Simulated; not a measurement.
# Y3NbO: a trial structure relaxed, part 2 of 3

Where does this trial cell of Y3NbO go when cell and atoms are let free?

DFT PBE, scalar-relativistic, plane waves, PAW.

## (3) A loose first relaxation

File input.yaml:

```yaml
crystal:
  lattice:
    - [5.03236411, 0.0, 0.0]
    - [-2.51618205, 4.35815516, 0.0]
    - [0.0, 0.0, 5.21031114]
  atoms:
    - { symbol: "Y", position: [0.46717885, 0.0, 0.5] }
    - { symbol: "Y", position: [0.0, 0.46717885, 0.5] }
    - { symbol: "Y", position: [0.53282115, 0.53282115, 0.5] }
    - { symbol: Nb, position: [0.0, 0.0, 0.5] }
    - { symbol: O, position: [0.0, 0.0, 0.0] }
basis:
  ecutwfc: 420
kpoints:
  mp_grid: { grid: [6, 6, 4] }
hamiltonian:
  xc: pbe
scf:
  occupations: { method: gaussian, width: 0.1 }
  lower_state_search: "off"
output:
  forces: true
  stress: true
  eigenvalues: true
relax:
  adjacent_minimum: "off"
  f_tol: 0.04
  max_steps: 70
  cell: { stress_tol: 0.4 }
```

Run with:

```console
$ dft run input.yaml --threads 1 --pin off --max-ram 2560MiB --backend cpu --events-out ev --progress --plain --runs-dir out
```

The program printed:

```text
Warning: RAYON_NUM_THREADS=1 ignored (pool sized by the plan → 1); use --threads N
Engine: dft, aarch64-unknown-linux-gnu
Pseudopotentials: kind: paw
Pseudopotential: Y, paw, valence charge 11, recommended cutoff 420 eV (normal), Y.paw
Pseudopotential: Nb, paw, valence charge 13, recommended cutoff 420 eV (normal), Nb.paw
Pseudopotential: O, paw, valence charge 6, recommended cutoff 420 eV (normal), O.paw
Functional definition: PBE
  parameter kappa = 0.804
  parameter beta = 0.06672455060314922
  exchange = pbe_x(kappa = kappa, mu = beta*pi^2/3)
  correlation = pbe_c(beta = beta)
Crystal: 5 atoms, lattice volume = 114.272 Å³
Basis set: ecut = 420 eV, 2219 PW (Γ), exchange–correlation on 72×72×72 points (8 copies of the dense FFT grid, shifted against one another)
Bands: 32, of which v1, the nominal top of the filled ones, is band 26 counted from 1 (25 counted from 0)
Symmetry: 12 space group operations
Space group: P-62m (ITA 189), of the structure as read, at distance tolerance 4.9e-5 Å
k-points: 21 of 144 (time reversal used)
Non-local potential: Y, projectors of the file, l = 0: 3, l = 1: 2, l = 2: 2, l = 3: 1
Non-local potential: Nb, projectors of the file, l = 0: 3, l = 1: 2, l = 2: 2, l = 3: 1
Non-local potential: O, projectors of the file, l = 0: 2, l = 1: 2, l = 2: 1
PAW form: soft (Blöchl's): semilocal exchange-correlation on the pseudo side does not see the compensation charge
PAW one-centre angular grid: Y, 590 points (default); XC on 64 Gauss nodes
PAW one-centre angular grid: Nb, 590 points (default); XC on 64 Gauss nodes
PAW one-centre angular grid: O, 110 points (default); XC on 64 Gauss nodes
Initial density: superposition of atomic densities (neutral atoms: chi_scale 0, normalization atom), corrected by the library's trained network
Initial wavefunctions: pseudopotential atomic-orbital guess
Functional: x = pbe(κ = 0.804, μ = 0.2195149727645171), c = pbe(β = 0.06672455060314922)
SCF iter   1: F=—  HF=-16651.084541 eV  |F-HF|=—  |Δ(HF+E_count)|=         —  Δρ=3.03e-2  dr2=2.45e0  ethr=1.77e-3  ⟨swp⟩=6.4  Hψ=2910  notcnv=0
preconditioner: auto → LDOS  [metal: Δε(μ)=0.048 eV  Ē_g=3.545 eV  σ=0.100 eV  W_gap=0.25  n_scr=20 (ndim 8)  ℏωp=14.7 eV  f_vac=0.137  D(μ)=3.54/eV (n_scr^D=20)  β→1.0]
SCF iter   2: F=—  HF=-16650.812679 eV  |F-HF|=—  |Δ(HF+E_count)|=   2.72e-1  Δρ=2.54e-2  dr2=1.23e0  ethr=1.77e-3  ⟨swp⟩=3.6  Hψ=1490  notcnv=0  defer=20
SCF iter   3: F=—  HF=-16650.715463 eV  |F-HF|=—  |Δ(HF+E_count)|=   9.72e-2  Δρ=6.83e-3  dr2=1.23e-1  ethr=1.77e-3  ⟨swp⟩=2.2  Hψ=1000  notcnv=0  defer=19
SCF iter   4: F=—  HF=-16650.702823 eV  |F-HF|=—  |Δ(HF+E_count)|=   1.26e-2  Δρ=1.03e-3  dr2=2.60e-3  ethr=2.36e-4  ⟨swp⟩=1.4  Hψ=720  notcnv=0  defer=19
SCF iter   5: F=—  HF=-16650.702721 eV  |F-HF|=—  |Δ(HF+E_count)|=   1.02e-4  Δρ=3.08e-4  dr2=1.88e-4  ethr=5.00e-6  ⟨swp⟩=2.0  Hψ=825  notcnv=0  defer=19
SCF iter   6: F=—  HF=-16650.702739 eV  |F-HF|=—  |Δ(HF+E_count)|=   1.78e-5  Δρ=7.00e-5  dr2=8.96e-6  ethr=3.62e-7  ⟨swp⟩=2.0  Hψ=852  notcnv=0  defer=19
SCF iter   7: F=—  HF=-16650.702701 eV  |F-HF|=—  |Δ(HF+E_count)|=   3.80e-5  Δρ=2.08e-5  dr2=9.31e-7  ethr=1.72e-8  ⟨swp⟩=2.0  Hψ=870  notcnv=0  defer=19
SCF iter   8: F=—  HF=-16650.702701 eV  |F-HF|=—  |Δ(HF+E_count)|=   2.74e-7  Δρ=8.71e-6  dr2=1.16e-7  ethr=1.92e-10  ⟨swp⟩=10.2  Hψ=3132  notcnv=0
SCF iter   9: F=-16650.702701 eV  HF=-16650.702701 eV  |F-HF|=5.99e-9  |Δ(HF+E_count)|=   6.10e-9  Δρ=2.53e-6  dr2=1.78e-8  ethr=1.92e-10  ⟨swp⟩=4.4  Hψ=2220  notcnv=0
SCF 1 converged in 9 iterations: F = -16650.702701 eV  dr2 = 1.78e-8
relax step   1: F+E_penalty+E_count = -16650.70270140 eV  Δ(F+E_penalty+E_count) = +0.000e0 eV  max|allowed force component| = 6.964e-1 eV/Å  Δτ_max = 0.0000 Å  P = +29.839 GPa  Ω = 114.272 Å³  (9 SCF iters, dr2 threshold 1.00e-7 eV, accepted)
Crystal: 5 atoms, lattice volume = 123.011 Å³
Basis set: ecut = 420 eV, 2387 PW (Γ), exchange–correlation on 72×72×72 points (8 copies of the dense FFT grid, shifted against one another)
Initial density: handed on by an earlier stage of this run
Initial wavefunctions: those handed on with the density
SCF iter   1: F=—  HF=-16654.342147 eV  |F-HF|=—  |Δ(HF+E_count)|=         —  Δρ=2.69e-2  dr2=1.79e0  ethr=3.10e-3  ⟨swp⟩=8.8  Hψ=3155  notcnv=0
preconditioner: auto → LDOS  [metal: Δε(μ)=0.046 eV  Ē_g=3.287 eV  σ=0.100 eV  W_gap=0.25  n_scr=20 (ndim 8)  ℏωp=14.2 eV  f_vac=0.137  D(μ)=5.86/eV (n_scr^D=58)  β→1.0]
SCF iter   2: F=—  HF=-16654.057632 eV  |F-HF|=—  |Δ(HF+E_count)|=   2.85e-1  Δρ=9.26e-3  dr2=8.01e-2  ethr=3.10e-3  ⟨swp⟩=2.0  Hψ=981  notcnv=0  defer=14
SCF iter   3: F=—  HF=-16654.077617 eV  |F-HF|=—  |Δ(HF+E_count)|=   2.00e-2  Δρ=3.86e-3  dr2=3.20e-2  ethr=1.54e-4  ⟨swp⟩=2.0  Hψ=984  notcnv=0  defer=14
SCF iter   4: F=—  HF=-16654.074687 eV  |F-HF|=—  |Δ(HF+E_count)|=   2.93e-3  Δρ=9.70e-4  dr2=1.57e-3  ethr=6.15e-5  ⟨swp⟩=2.0  Hψ=822  notcnv=0  defer=14
SCF iter   5: F=—  HF=-16654.074560 eV  |F-HF|=—  |Δ(HF+E_count)|=   1.27e-4  Δρ=3.85e-4  dr2=3.02e-4  ethr=3.01e-6  ⟨swp⟩=2.0  Hψ=869  notcnv=0  defer=14
SCF iter   6: F=—  HF=-16654.074536 eV  |F-HF|=—  |Δ(HF+E_count)|=   2.40e-5  Δρ=1.38e-4  dr2=3.65e-5  ethr=5.80e-7  ⟨swp⟩=2.0  Hψ=862  notcnv=0  defer=14
SCF iter   7: F=—  HF=-16654.074536 eV  |F-HF|=—  |Δ(HF+E_count)|=   1.35e-7  Δρ=3.22e-5  dr2=1.93e-6  ethr=7.01e-8  ⟨swp⟩=2.2  Hψ=1054  notcnv=0  defer=14
SCF iter   8: F=-16654.074537 eV  HF=-16654.074537 eV  |F-HF|=1.01e-7  |Δ(HF+E_count)|=   1.05e-6  Δρ=9.23e-6  dr2=1.45e-7  ethr=9.62e-10  ⟨swp⟩=9.3  Hψ=2878  notcnv=0
SCF 2 converged in 8 iterations: F = -16654.074537 eV  dr2 = 1.45e-7
relax step   2: F+E_penalty+E_count = -16654.07453679 eV  Δ(F+E_penalty+E_count) = -3.372e0 eV  max|allowed force component| = 3.543e-1 eV/Å  Δτ_max = 0.0002 Å  P = +17.427 GPa  Ω = 123.011 Å³  energy of the carried Pulay correction = -6.235e-3 eV  (8 SCF iters, dr2 threshold 5.00e-7 eV, accepted)
Crystal: 5 atoms, lattice volume = 127.867 Å³
Basis set: ecut = 420 eV, 2495 PW (Γ), exchange–correlation on 72×72×72 points (8 copies of the dense FFT grid, shifted against one another)
iter 1 solved again at ethr=1.62e-3 eV; its pass at ethr=3.10e-3 eV (dr2=8.44e-1 eV) is discarded
SCF iter   1: F=—  HF=-16656.876452 eV  |F-HF|=—  |Δ(HF+E_count)|=         —  Δρ=1.73e-2  dr2=8.43e-1  ethr=1.62e-3  ⟨swp⟩=1.0  Hψ=3968  notcnv=0
preconditioner: auto → LDOS  [metal: Δε(μ)=0.048 eV  Ē_g=3.151 eV  σ=0.100 eV  W_gap=0.25  n_scr=26 (ndim 8)  ℏωp=13.9 eV  f_vac=0.059  D(μ)=6.37/eV (n_scr^D=70)  β→1.0]
SCF iter   2: F=—  HF=-16656.713891 eV  |F-HF|=—  |Δ(HF+E_count)|=   1.63e-1  Δρ=6.75e-3  dr2=4.64e-2  ethr=1.62e-3  ⟨swp⟩=2.3  Hψ=1025  notcnv=0
SCF iter   3: F=—  HF=-16656.722617 eV  |F-HF|=—  |Δ(HF+E_count)|=   8.73e-3  Δρ=2.56e-3  dr2=1.51e-2  ethr=8.92e-5  ⟨swp⟩=2.8  Hψ=1412  notcnv=0  defer=4
SCF iter   4: F=—  HF=-16656.720840 eV  |F-HF|=—  |Δ(HF+E_count)|=   1.78e-3  Δρ=4.87e-4  dr2=2.58e-4  ethr=2.91e-5  ⟨swp⟩=2.2  Hψ=952  notcnv=0  defer=4
SCF iter   5: F=—  HF=-16656.720881 eV  |F-HF|=—  |Δ(HF+E_count)|=   4.02e-5  Δρ=1.67e-4  dr2=4.54e-5  ethr=4.96e-7  ⟨swp⟩=2.0  Hψ=1220  notcnv=0  defer=4
SCF iter   6: F=—  HF=-16656.720894 eV  |F-HF|=—  |Δ(HF+E_count)|=   1.36e-5  Δρ=5.98e-5  dr2=7.42e-6  ethr=8.73e-8  ⟨swp⟩=2.0  Hψ=858  notcnv=0  defer=4
SCF iter   7: F=—  HF=-16656.720896 eV  |F-HF|=—  |Δ(HF+E_count)|=   2.14e-6  Δρ=3.51e-5  dr2=1.53e-6  ethr=1.43e-8  ⟨swp⟩=2.1  Hψ=862  notcnv=0  defer=4
SCF iter   8: F=-16656.720897 eV  HF=-16656.720897 eV  |F-HF|=2.46e-9  |Δ(HF+E_count)|=   6.31e-7  Δρ=8.44e-6  dr2=1.06e-7  ethr=9.62e-10  ⟨swp⟩=7.0  Hψ=2796  notcnv=0
SCF 3 converged in 8 iterations: F = -16656.720897 eV  dr2 = 1.06e-7
relax step   3: F+E_penalty+E_count = -16656.72089700 eV  Δ(F+E_penalty+E_count) = -2.646e0 eV  max|allowed force component| = 2.233e-1 eV/Å  Δτ_max = 0.0026 Å  P = +9.318 GPa  Ω = 127.867 Å³  energy of the carried Pulay correction = -9.505e-3 eV  (8 SCF iters, dr2 threshold 5.00e-7 eV, accepted)
[... from here on, the SCF cycles and remarks between the steps are left out ...]
relax step   4: F+E_penalty+E_count = -16658.55528326 eV  Δ(F+E_penalty+E_count) = -1.834e0 eV  max|allowed force component| = 1.898e-1 eV/Å  Δτ_max = 0.0076 Å  P = +6.700 GPa  Ω = 128.571 Å³  energy of the carried Pulay correction = -9.969e-3 eV  (7 SCF iters, dr2 threshold 5.00e-7 eV, accepted)
relax step   5: F+E_penalty+E_count = -16660.22590329 eV  Δ(F+E_penalty+E_count) = -1.671e0 eV  max|allowed force component| = 1.354e-1 eV/Å  Δτ_max = 0.0092 Å  P = +5.084 GPa  Ω = 127.906 Å³  energy of the carried Pulay correction = -9.531e-3 eV  (8 SCF iters, dr2 threshold 5.00e-7 eV, accepted)
relax step   6: F+E_penalty+E_count = -16661.60649957 eV  Δ(F+E_penalty+E_count) = -1.381e0 eV  max|allowed force component| = 1.697e-1 eV/Å  Δτ_max = 0.0077 Å  P = +5.046 GPa  Ω = 125.979 Å³  energy of the carried Pulay correction = -8.249e-3 eV  (7 SCF iters, dr2 threshold 5.00e-7 eV, accepted)
relax step   7: F+E_penalty+E_count = -16662.40250226 eV  Δ(F+E_penalty+E_count) = -7.960e-1 eV  max|allowed force component| = 1.599e-1 eV/Å  Δτ_max = 0.0161 Å  P = +6.472 GPa  Ω = 124.950 Å³  energy of the carried Pulay correction = -7.556e-3 eV  (7 SCF iters, dr2 threshold 5.00e-7 eV, accepted)
relax step   8: F+E_penalty+E_count = -16662.63884762 eV  Δ(F+E_penalty+E_count) = -2.363e-1 eV  max|allowed force component| = 1.610e-1 eV/Å  Δτ_max = 0.0080 Å  P = -1.011 GPa  Ω = 136.883 Å³  energy of the carried Pulay correction = -1.524e-2 eV  (7 SCF iters, dr2 threshold 5.00e-7 eV, accepted)
relax step   9: F+E_penalty+E_count = -16662.65625350 eV  Δ(F+E_penalty+E_count) = -1.741e-2 eV  max|allowed force component| = 1.293e-1 eV/Å  Δτ_max = 0.0193 Å  P = +0.120 GPa  Ω = 135.111 Å³  energy of the carried Pulay correction = -1.415e-2 eV  (7 SCF iters, dr2 threshold 5.00e-7 eV, accepted)
relax step  10: F+E_penalty+E_count = -16662.67783674 eV  Δ(F+E_penalty+E_count) = -2.158e-2 eV  max|allowed force component| = 4.982e-3 eV/Å  Δτ_max = 0.1046 Å  P = -0.425 GPa  Ω = 135.934 Å³  energy of the carried Pulay correction = -1.466e-2 eV  (7 SCF iters, dr2 threshold 5.00e-7 eV, accepted)
relax step  11: F+E_penalty+E_count = -16662.67929761 eV  Δ(F+E_penalty+E_count) = -1.461e-3 eV  max|allowed force component| = 1.142e-3 eV/Å  Δτ_max = 0.0049 Å  P = +0.115 GPa  Ω = 135.030 Å³  energy of the carried Pulay correction = -1.410e-2 eV  (6 SCF iters, dr2 threshold 4.92e-7 eV, accepted)
relax step  12: F+E_penalty+E_count = -16663.20975901 eV  Δ(F+E_penalty+E_count) = -5.305e-1 eV  max|allowed force component| = 1.377e-3 eV/Å  Δτ_max = 0.0000 Å  P = +3.750 GPa  Ω = 135.030 Å³  stress off target by 5.45e0 GPa  SCF on the basis re-selected at this cell (its energy is not comparable with the rows above)  (7 SCF iters)
relax step  13: F+E_penalty+E_count = -16663.37727609 eV  Δ(F+E_penalty+E_count) = -1.675e-1 eV  max|allowed force component| = 1.716e-2 eV/Å  Δτ_max = 0.0136 Å  P = +0.793 GPa  Ω = 143.379 Å³  energy of the carried Pulay correction = -5.943e-3 eV  (7 SCF iters, dr2 threshold 5.00e-7 eV, accepted)
relax step  14: F+E_penalty+E_count = -16663.38495482 eV  Δ(F+E_penalty+E_count) = -7.679e-3 eV  max|allowed force component| = 3.445e-4 eV/Å  Δτ_max = 0.0153 Å  P = -0.429 GPa  Ω = 148.102 Å³  energy of the carried Pulay correction = -1.069e-2 eV  (7 SCF iters, dr2 threshold 5.00e-7 eV, accepted)
relax step  15: F+E_penalty+E_count = -16663.38999504 eV  Δ(F+E_penalty+E_count) = -5.040e-3 eV  max|allowed force component| = 3.550e-4 eV/Å  Δτ_max = 0.0000 Å  P = -0.007 GPa  Ω = 146.525 Å³  energy of the carried Pulay correction = -8.965e-3 eV  (6 SCF iters, dr2 threshold 5.00e-7 eV, accepted)
iter 1 solved again at ethr=1.16e-7 eV; its pass at ethr=3.10e-3 eV (dr2=6.03e-5 eV) is discarded
SCF iter   1: F=—  HF=-16663.400251 eV  |F-HF|=—  |Δ(HF+E_count)|=         —  Δρ=3.70e-4  dr2=3.47e-5  ethr=1.16e-7  ⟨swp⟩=3.8  Hψ=4324  notcnv=0
preconditioner: auto → Kerker (q_TF=auto, 2.296 Å⁻¹)  [metal: Δε(μ)=0.019 eV  Ē_g=3.405 eV  σ=0.100 eV  W_gap=0.11  n_scr=32 (ndim 8)  ℏωp=13.0 eV  f_vac=0.000  D(μ)=8.24/eV (n_scr^D=68)]
SCF iter   2: F=—  HF=-16663.400642 eV  |F-HF|=—  |Δ(HF+E_count)|=   3.91e-4  Δρ=1.74e-4  dr2=5.97e-6  ethr=6.67e-8  ⟨swp⟩=2.0  Hψ=941  notcnv=0
SCF iter   3: F=—  HF=-16663.400670 eV  |F-HF|=—  |Δ(HF+E_count)|=   2.83e-5  Δρ=4.24e-5  dr2=4.13e-7  ethr=1.15e-8  ⟨swp⟩=2.0  Hψ=820  notcnv=0
SCF iter   4: F=—  HF=-16663.400675 eV  |F-HF|=—  |Δ(HF+E_count)|=   4.68e-6  Δρ=2.83e-6  dr2=9.11e-9  ethr=7.95e-10  ⟨swp⟩=2.0  Hψ=853  notcnv=0
iter 5 did not close the SCF: its close was put off for the readings that it lacked (scf_convergence_deferred on its scf_iter line)
SCF iter   5: F=-16663.400675 eV  HF=-16663.400675 eV  |F-HF|=1.09e-11  |Δ(HF+E_count)|=   4.06e-9  Δρ=5.62e-7  dr2=9.21e-10  ethr=1.75e-11  ⟨swp⟩=2.0  Hψ=807  notcnv=0
SCF iter   6: F=-16663.400675 eV  HF=-16663.400675 eV  |F-HF|=1.09e-11  |Δ(HF+E_count)|=  1.49e-10  Δρ=1.68e-7  dr2=5.37e-11  ethr=1.77e-12  ⟨swp⟩=3.0  Hψ=2129  notcnv=0
SCF 16 converged in 6 iterations: F = -16663.400675 eV  dr2 = 5.37e-11
relax step  16: F+E_penalty+E_count = -16663.40067504 eV  Δ(F+E_penalty+E_count) = -1.068e-2 eV  max|allowed force component| = 3.551e-4 eV/Å  Δτ_max = 0.0000 Å  P = +0.019 GPa  Ω = 146.525 Å³  stress off target by 1.97e-2 GPa  SCF on the basis re-selected at this cell (its energy is not comparable with the rows above)  (6 SCF iters)
basis re-selected at this cell: Δ(F+E_penalty+E_count) = -1.068e-2 eV, ΔP = +0.026 GPa vs the last step (what re-selecting the basis moved, of the pressure what is left beyond the Pulay correction that the steps carried, after the strain that the cell walked since its last selection, with what the two solves' SCF thresholds leave and, on support functions, any second-order correction that the steps lacked; it is no measure of the basis error at this ecutwfc). This SCF's stress stands 1.97e-2 GPa from its target on what of the cell is left free (relax.cell.stress_tol is 4.00e-1 GPa) and its largest allowed force component is 3.55e-4 eV/Å (relax.f_tol is 4.00e-2 eV/Å): within both
SCF converged after 6 iterations
Free energy (F): -16663.400675 eV
Harris-Foulkes:  -16663.400675 eV  (|F-HF|=1.09e-11)
Internal energy: -16663.359494 eV  (E = F + TS)
E sigma→0 (E₀):  -16663.380084 eV
Entropy (-TS):   -0.041181 eV (-8.236 meV/atom)
Fermi energy:    8.657668 eV
--- Per-component energies (eV) ---
  E_band       = -607.453642
  E_kinetic    = 1479.712182
  E_local      = -3828.894658  (includes V_loc(G=0)·N_el)
  E_nonlocal   = 318.834103
  E_hartree    = 1311.918516
  E_xc         = -764.678529
  E_vxc        = -898.019116  (∫ρ·V_xc dr)
  E_paw        = -11707.321078  (= ΣΔE_a)
  E_vpaw       = -302.925462  (= ΣTr[D̂ρ^β])
  E_aug_tail   = 0.002441  (compensation charges beyond the density's cutoff)
  E_ewald      = -3472.932470
  E_smearing   = -0.041181  (= −TS)
  E_closure    = 0.000000  (closes the sum)
  Σ components = -16663.400675   (vs F -16663.400675, Δ=0.00e0)
--- Forces (eV/Å), atoms counted from 1 ---
  atom   1  Y     -0.00035509     0.00000000     0.00000000
  atom   2  Y      0.00017754    -0.00030752    -0.00000000
  atom   3  Y      0.00017754     0.00030752     0.00000000
  atom   4  Nb     0.00000000    -0.00000000     0.00000000
  atom   5  O     -0.00000000    -0.00000000    -0.00000000
  max |Σ_I F_I| component: 6.32e-20 eV/Å
--- Stress (GPa, compression-positive) ---
        0.017938       0.000000       0.000000
        0.000000       0.017938       0.000000
        0.000000       0.000000       0.019656
  P = ⅓ Tr σ = 0.0185 GPa (0.185 kbar)
--- Band table (eV; the first three rows and the last of 21) ---
  k-point 0: bands = ["-46.6854", "-34.4086", "-34.3280", "-34.3280", "-23.3563", "-22.5690", "-22.5690", "-14.8030", "-14.5327", "-14.5327", "-14.3639", "-14.2759", "-14.2759", "-14.1539", "-14.0324", "-14.0324", "-11.1797", "4.1116", "4.1116", "4.3774", "4.9525", "6.6379", "6.6379", "6.7045", "8.1751", "8.6432", "8.6432", "9.0956", "9.0956", "9.6772", "9.8463", "9.9373"]
  k-point 1: bands = ["-46.6829", "-34.4040", "-34.3237", "-34.3237", "-23.4995", "-22.5635", "-22.5635", "-14.7923", "-14.5240", "-14.5240", "-14.4437", "-14.3462", "-14.3462", "-14.1483", "-14.0273", "-14.0273", "-10.4169", "2.7455", "3.4206", "3.4206", "4.9544", "6.8975", "6.8975", "6.9722", "8.0319", "8.3813", "9.3202", "9.3202", "9.9321", "9.9321", "10.2107", "10.2107"]
  k-point 2: bands = ["-46.6805", "-34.3995", "-34.3195", "-34.3195", "-23.6356", "-22.5580", "-22.5580", "-14.7815", "-14.5219", "-14.5154", "-14.5154", "-14.4154", "-14.4154", "-14.1427", "-14.0222", "-14.0222", "-9.5181", "0.8581", "2.9113", "2.9113", "5.6572", "7.1429", "7.1429", "7.2835", "7.3538", "8.3465", "8.9674", "8.9674", "10.0805", "10.0805", "11.6562", "11.7079"]
  k-point 20: bands = ["-46.6805", "-34.3599", "-34.3599", "-34.3195", "-23.6356", "-22.5555", "-22.5555", "-14.5005", "-14.5005", "-14.4692", "-14.4692", "-14.4404", "-14.4156", "-14.2473", "-14.2473", "-14.1168", "-9.5189", "0.8590", "2.9549", "2.9549", "7.3985", "7.8436", "7.8436", "8.0029", "8.0029", "8.2953", "8.5244", "8.5244", "9.2956", "9.4086", "9.4086", "9.7906"]
--- Relaxed structure (14 steps of the walk, 14 accepted, 2 SCFs on fresh bases) ---
  F+E_penalty+E_count = -16663.40067504 eV   max|allowed force component| = 3.551e-4 eV/Å   (the final SCF, on the basis selected at the relaxed cell)
  cell:  # Å, volume = 146.5251 Å³
    - [6.643599753799799, -3.811015862447494e-9, -5.204493637927236e-18]
    - [-3.321799873599462, 5.753526161272175, 2.602246816378105e-18]
    - [-5.388527258384294e-18, -9.075068142103139e-34, 3.8333145921091774]
  atoms:
    - { symbol: Y, position: [0.5000625615085514, -3.9869188902853415e-18, 0.5] }
    - { symbol: Y, position: [-5.510560849389719e-17, 0.5000625615085517, 0.5] }
    - { symbol: Y, position: [0.49993743849144834, 0.4999374384914484, 0.5] }
    - { symbol: Nb, position: [-1.1385355063195233e-18, -5.52359324097268e-19, 0.5] }
    - { symbol: O, position: [-1.1385355063195227e-18, -5.523593240972676e-19, 2.6325939448767594e-35] }
```

Run time: 2 min. Hardware: 1 thread of Arm Neoverse V2, shared host; peak memory 0.4 GiB.

The steps of the relaxation:

```
step  energy from step 1 (eV/cell)  largest force component (eV/Å)  pressure (GPa)  volume (Å³)
   1                        0.0000                          0.6964           29.84       114.27
   2                       -3.3718                          0.3543           17.43       123.01
   3                       -6.0182                          0.2233            9.32       127.87
   4                       -7.8526                          0.1898            6.70       128.57
   5                       -9.5232                          0.1354            5.08       127.91
   6                      -10.9038                          0.1697            5.05       125.98
   7                      -11.6998                          0.1599            6.47       124.95
   8                      -11.9361                          0.1610           -1.01       136.88
   9                      -11.9536                          0.1293            0.12       135.11
  10                      -11.9751                          0.0050           -0.42       135.93
  11                      -11.9766                          0.0011            0.12       135.03
  12                      -12.5071                          0.0014            3.75       135.03
  13                      -12.6746                          0.0172            0.79       143.38
  14                      -12.6823                          0.0003           -0.43       148.10
  15                      -12.6873                          0.0004           -0.01       146.53
  16                      -12.6980                          0.0004            0.02       146.53
```

Step 1 is the start. Steps 12, 16 each repeat the geometry before them on a plane-wave basis chosen anew, so the energy can jump there without any move.

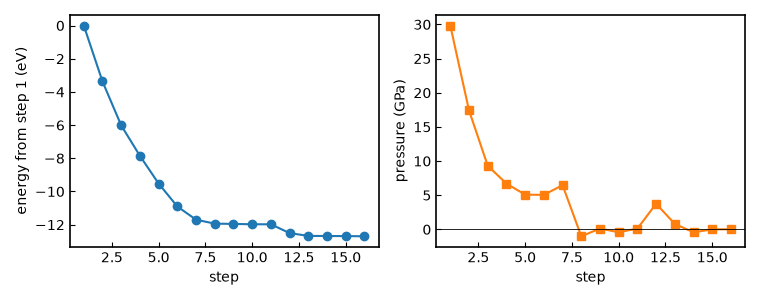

Energy and pressure along the relaxation.

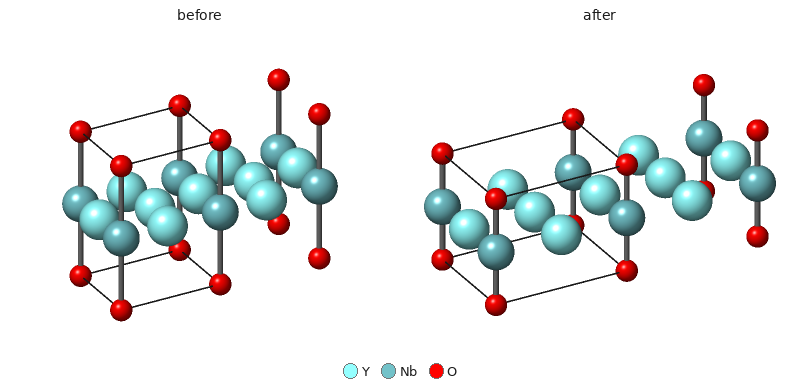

The structure before (left) and after (right) the relaxation, drawn at the same scale.

|  | before | after | change |
| --- | --- | --- | --- |
| a (Å) | 5.032 | 6.644 | +32.0 % |
| b (Å) | 5.032 | 6.644 | +32.0 % |
| c (Å) | 5.210 | 3.833 | -26.4 % |
| volume (Å³/atom) | 22.85 | 29.31 | +28.2 % |
| shortest distance (Å) | 2.351 | 1.917 | -18.5 % |
| space group (0.01 Å) | P-62m | P6/mmm | changed |

(Continued in part 3 of 3.)
